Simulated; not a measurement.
## Run report: C$_{6}$HF$_{5}$ (charge −1), single-point calculation

System: C$_{6}$HF$_{5}$, charge −1, multiplicity 2.
Method: UKS PBE-D4/def2-TZVPPD.

The geometry comes from this level: PBE0-D4/def2-TZVPD.

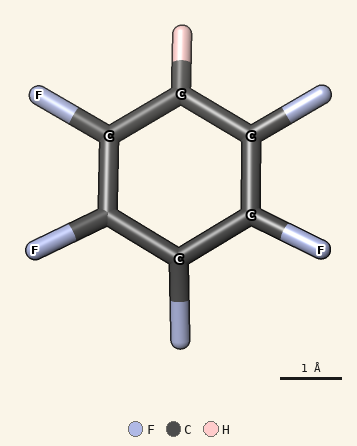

*The input geometry (stick view, seen at a tilt).*

Bond lengths as drawn: C–C 1.37 to 1.41 Å, C–F 1.36 to 1.42 Å and C–H 1.08 Å.

Input file
```yaml
crystal:
  periodic: [false, false, false]
  atoms:
    - { symbol: F, position_ang: [2.66138422, -1.08068718, 0.13497235] }
    - { symbol: C, position_ang: [1.36593924, -0.67707504, 0.02594719] }
    - { symbol: C, position_ang: [0.37695995, -1.65632769, -0.0698966] }
    - { symbol: C, position_ang: [-0.94010353, -1.20040862, -0.00908887] }
    - { symbol: F, position_ang: [-1.93708885, -2.12427707, 0.06511891] }
    - { symbol: C, position_ang: [-1.25431637, 0.12839719, 0.05589202] }
    - { symbol: F, position_ang: [-2.55745945, 0.4907959, 0.25070517] }
    - { symbol: C, position_ang: [-0.25503978, 1.11789849, 0.08802793] }
    - { symbol: F, position_ang: [-0.51339482, 2.3053676, -0.64300363] }
    - { symbol: C, position_ang: [1.07389733, 0.65676265, 0.09128768] }
    - { symbol: F, position_ang: [2.08680743, 1.54480198, 0.32131136] }
    - { symbol: H, position_ang: [0.61496461, -2.69120821, -0.27711352] }
magnetization:
  spin_polarized: true
  initial_magnetization: 1
total_charge: -1
basis:
  gaussian: { orbitals: def2-TZVPPD.json }
hamiltonian:
  xc: pbe
  dispersion: d4
```

Run as:
```bash
dft run input.yaml --threads 8 --pin off --max-ram 22528MiB --backend cpu --events-out ev --progress --plain --runs-dir out
```

Log
```
Engine: dft, aarch64-unknown-linux-gnu
Functional definition: PBE
  parameter kappa = 0.804
  parameter beta = 0.06672455060314922
  exchange = pbe_x(kappa = kappa, mu = beta*pi^2/3)
  correlation = pbe_c(beta = beta)
2088 factors; their error is unknown
mean field evaluation 1: about -19799.4143 eV, gradient 4.8e1 eV
mean field evaluation 2: about -19757.4535 eV, gradient 9.7e1 eV
mean field evaluation 4: about -19809.1830 eV, gradient 1.2e1 eV
mean field evaluation 8: about -19809.7821 eV, gradient 1.8e-1 eV
mean field evaluation 16: about -19809.7351 eV, gradient 2.4e-3 eV
mean field evaluation 32: about -19807.5245 eV, gradient 2.6e0 eV
mean field -19809.73505817 eV, -727.9943358669 hartree, gradient 4.1e-5 eV, S^2 0.753614; 2 other end points of the search recorded, 0 dependent functions left out
reference -19809.73512429 eV, -727.9943382970 hartree; 42, 41 occupied and 397, 398 virtual orbitals, 2088 factors
Total energy: -19810.11414134 eV, -728.0082669164 hartree
```

Key numbers

```json
{"quantity": "outcome", "value": "converged"}
{"quantity": "total energy", "value": "−19810.1141 eV"}
{"quantity": "mean-field energy", "value": "−19809.7351 eV"}
{"quantity": "⟨S²⟩", "value": "0.754"}
{"quantity": "SCF solution under orbital rotations", "value": "stable"}
{"quantity": "hardware", "value": "8 threads of Arm Neoverse V1, 24 GiB of memory available, shared host"}
{"quantity": "wall time", "value": "20 s (CPU time 2.6 min)"}
{"quantity": "peak memory", "value": "2.9 GiB"}
```
